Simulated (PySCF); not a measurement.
B3H5N (SMILES [BH]N(B)B) (doublet)

```tsv
atom	x (Å)	y (Å)	z (Å)
B	-1.2803	-0.8377	-0.5058
N	-0.1482	-0.0947	-0.1362
B	1.1289	-0.7386	-0.0575
B	-0.2720	1.3099	0.1154
H	-2.0450	-1.3785	0.1828
H	1.2193	-1.8723	-0.3470
H	2.0592	-0.1267	0.2965
H	0.6718	1.9205	0.4330
H	-1.3202	1.8240	-0.0062
```

Geometry: GFN2-xTB.

These are results of UKS B3LYP, pcH-1 on B H N, non-relativistic, mean-field spin-orbit, GIAO in PySCF 2.14.0, density-fitted response routines, not measurements.

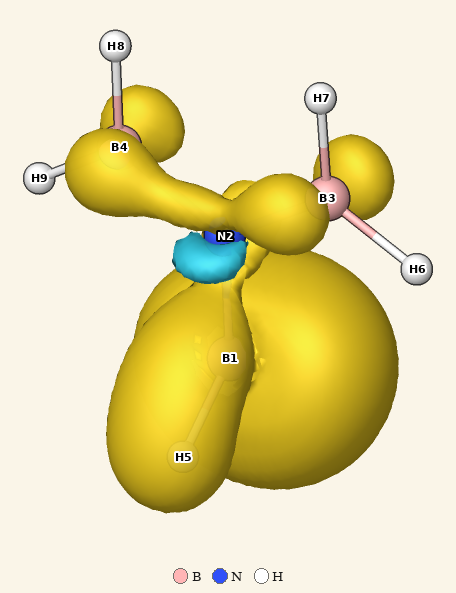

Figure 1. Isosurfaces of the spin density (α minus β) at +0.015 (yellow) and −0.015 e/Å³ (cyan), seen at a tilt.

Which atoms carry the spin?

The unpaired spin (1 electron) lies mostly on B1 (about 0.7) and H5 (about 0.1), in electrons by Hirshfeld's partition.

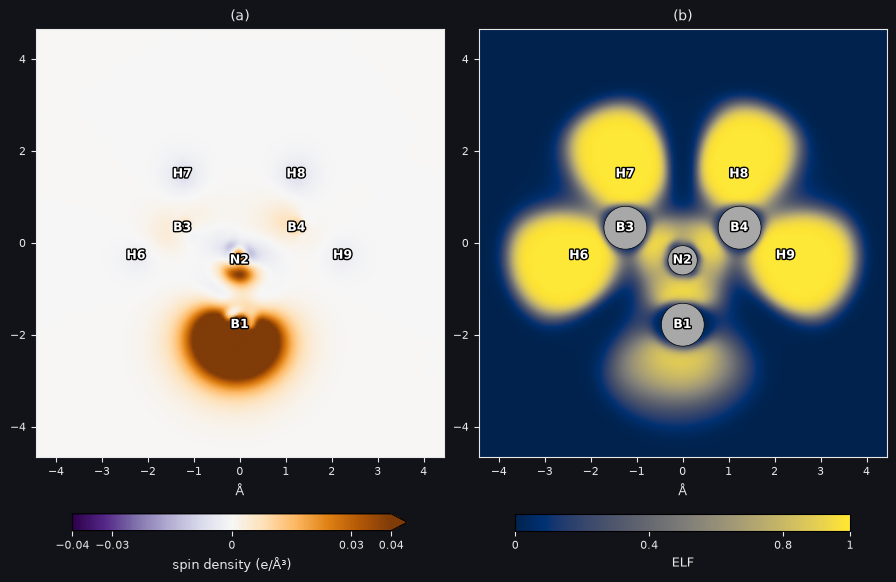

Figure 2. (a) spin density; (b) electron localisation function on the plane of atoms N2, B3 and H7. Grey discs cover the atomic cores in the ELF map.

What does the map show?

The plane passes through B, N and H nuclei. B–N (1.40 Å): the ELF peaks at about 0.95 between the atoms (a short, strongly polar bond). B–H (1.17 Å): the ELF climbs to about 1 towards the hydrogen, as it does in any bond to H (a covalent bond by its length).

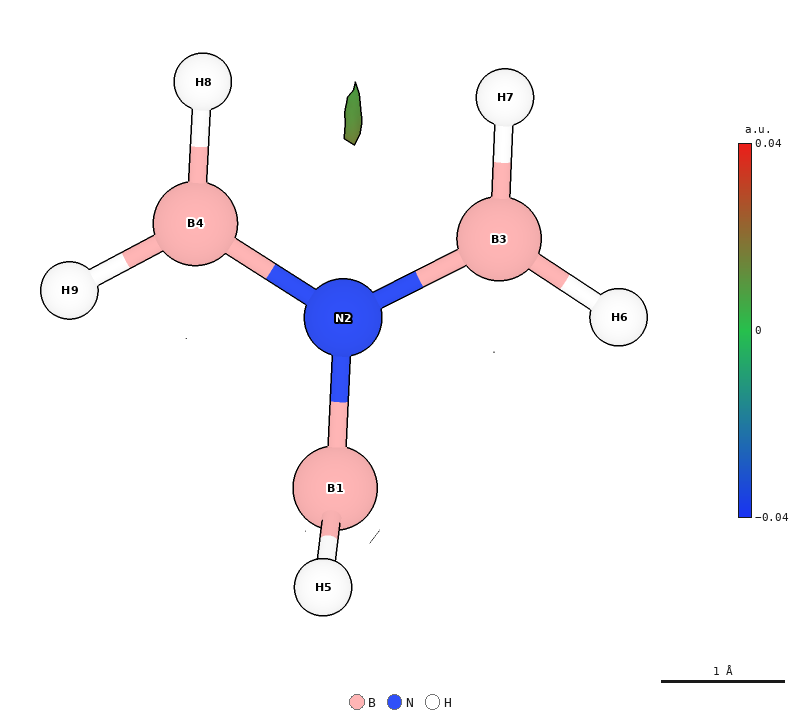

Figure 3. Non-covalent interaction (NCI) plot: the surface where the reduced density gradient is 0.6, for densities under 0.05 a.u., coloured by sign(λ₂)ρ; seen at a tilt.

Which non-covalent interactions does the plot reveal?

Near H7, H8 and B3: mostly steric crowding (olive to red).

Cost: the PySCF run behind this (9 atoms in its input) took 8.8 s of wall time on one thread of Arm Neoverse V2, with a peak memory of 0.52 GiB. The host was shared with other jobs, which can slow a run.
